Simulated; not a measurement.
A series of calculations on C3H4FN

## 1. Relaxation

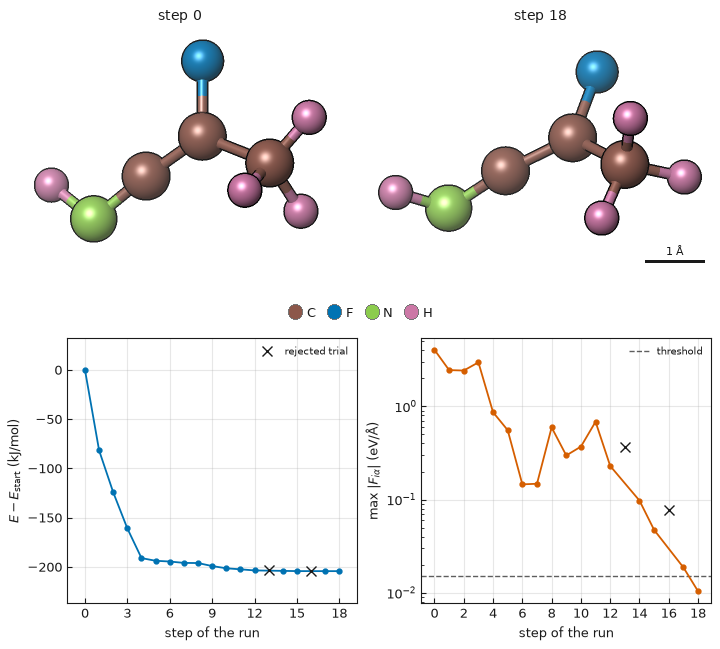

First and last geometry of a relaxation of C₃H₄FN, with the history of the run. Style: ball-and-stick. Shown at a tilt.

The run was meant to prepare an end point of a later path (torsion) calculation, from a guessed geometry; whether the relaxed structure still is that end point isn't judged here.

The calculation used RKS B3LYP-D4/def2-SVP. Set-up: no spin polarisation; force threshold 0.015 eV/Å; at most 40 steps.

> Did the run converge, and what did it change?

It converged. The energy falls by 204.3 kJ/mol in 16 accepted moves (18 points after the start). The largest force component goes from 4 to 0.01 eV/Å. The line search rejected the trial steps at points 13, 16 of the run, counted from 0. The atom that moves furthest after the best rigid fit is an H atom (0.87 Å). By element the largest moves are H 0.87 Å, F 0.83 Å, C 0.30 Å, N 0.29 Å. Near-neighbour distances that change, for instance: C–H 1.046 → 1.104 Å, C–C 1.268 → 1.323 Å, H–N 1.081 → 1.030 Å, C–F 1.322 → 1.358 Å. Bond angles that change, for instance: C–N–H 108.7° → 114.4°, H–C–H 113.3° → 108.6°, F–C–C 115.2° → 119.1°. Among other motions, groups turn about C–C by about 60°.

## 2. Relaxation

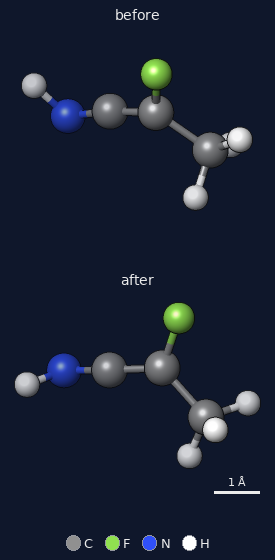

The structure of C₃H₄FN before (top) and after (bottom) a relaxation, at one scale.

The picture is a ball-and-stick view, seen from a free direction.

The run was meant to prepare an end point of a later path (torsion) calculation, from a guessed geometry; whether the relaxed structure still is that end point isn't judged here.

Level of theory: RKS B3LYP-D4/def2-SVP. Settings: no spin polarisation; force threshold 0.015 eV/Å; at most 40 steps.

What changed between the two?

The F atom moves most after the best rigid fit: 0.85 Å. Largest moves by element: F 0.85 Å, H 0.84 Å, C 0.29 Å, N 0.27 Å. Among the contacts that change: C–H 1.046 → 1.104 Å, C–C 1.268 → 1.323 Å, H–N 1.081 → 1.030 Å, C–F 1.322 → 1.358 Å. Among the angles between lasting bonds that change: C–N–H 108.7° → 114.4°, H–C–H 113.3° → 107.6°, C–C–H 106.7° → 111.0°. Among other motions, groups turn about C–C by about 60°. The energy falls by 48.0 kcal/mol in 15 accepted moves (19 points after the start). The largest force component goes from 3.6 to 0.012 eV/Å. The line search rejected the trial steps at points 8, 12, 14, 18 of the run, counted from 0. The run took 2.5 min on 1 thread of Intel(R) Xeon(R) Processor @ 2.50GHz (Skylake/Cascade Lake), on a shared host, peak memory 0.19 GiB.

## 3. Path

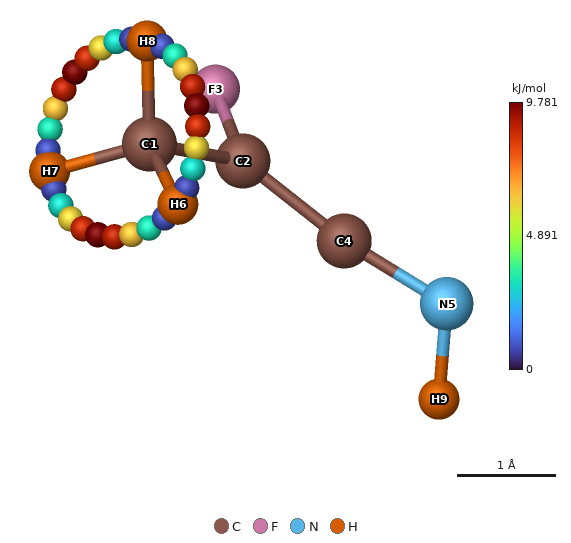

A nudged-elastic-band calculation for C3H4FN. Images are numbered from 0 (start) to 10 (end). The start is drawn whole; smaller spheres mark the moving atoms (H) in the later images, joined by lines and coloured by the energy of the image relative to the start. A ball-and-stick model, seen from a free direction.

Method: RKS B3LYP-D4/def2-SVP.

Input
```yaml
crystal:
  periodic: [false, false, false]
  atoms:
    - { symbol: C, position_ang: [0.036052, -1.171755, -0.590901] }
    - { symbol: C, position_ang: [0.571686, 0.087869, -0.000501] }
    - { symbol: F, position_ang: [1.921347, 0.123874, 0.140855] }
    - { symbol: C, position_ang: [-0.145765, 1.116343, 0.419976] }
    - { symbol: "N", position_ang: [-0.82029, 2.12194, 0.648411] }
    - { symbol: H, position_ang: [-1.058332, -1.128803, -0.68251] }
    - { symbol: H, position_ang: [0.303256, -2.042761, 0.03207] }
    - { symbol: H, position_ang: [0.463412, -1.334847, -1.595037] }
    - { symbol: H, position_ang: [-1.182765, 2.181939, 1.610638] }
basis:
  gaussian: { orbitals: def2-SVP }
hamiltonian:
  xc: b3lyp
  dispersion: d4
neb:
  order_check: false
  images: 9
  f_tol: 0.05
  max_iterations: 27
  initial_path: idpp
  final_atoms:
    - { symbol: C, position_ang: [0.04661367, -1.15029977, -0.63242344] }
    - { symbol: C, position_ang: [0.51994687, -0.04380668, 0.24813859] }
    - { symbol: F, position_ang: [1.64452453, -0.31881046, 0.95757249] }
    - { symbol: C, position_ang: [-0.07685274, 1.12429953, 0.41856362] }
    - { symbol: "N", position_ang: [-0.55383972, 2.26041762, 0.43179999] }
    - { symbol: H, position_ang: [-0.1670138, -2.05792754, -0.04165631] }
    - { symbol: H, position_ang: [0.82196994, -1.40899292, -1.37391704] }
    - { symbol: H, position_ang: [-0.86616958, -0.86033628, -1.17177809] }
    - { symbol: H, position_ang: [-1.28057818, 2.40925549, 1.14670119] }
```

Run as
```bash
dft run input.yaml --threads 1 --pin off --max-ram 2048MiB --backend cpu --events-out ev --progress --plain --runs-dir out
```

### What moves, how far, and at what cost in energy?

The motion is a rotation about the C1–C2 bond by about 120°. No bond forms or breaks between the ends. Among the angles between lasting bonds that change up to the highest image: C2–C1–H7 110.9° → 107.6°, C2–C1–H8 110.3° → 112.3°. The two ends have the same energy, and the highest point, image 5, lies 9.8 kJ/mol above the start. The band is converged. At the top, the vibrational analysis gives one imaginary mode (205i cm⁻¹), as a transition state must have.
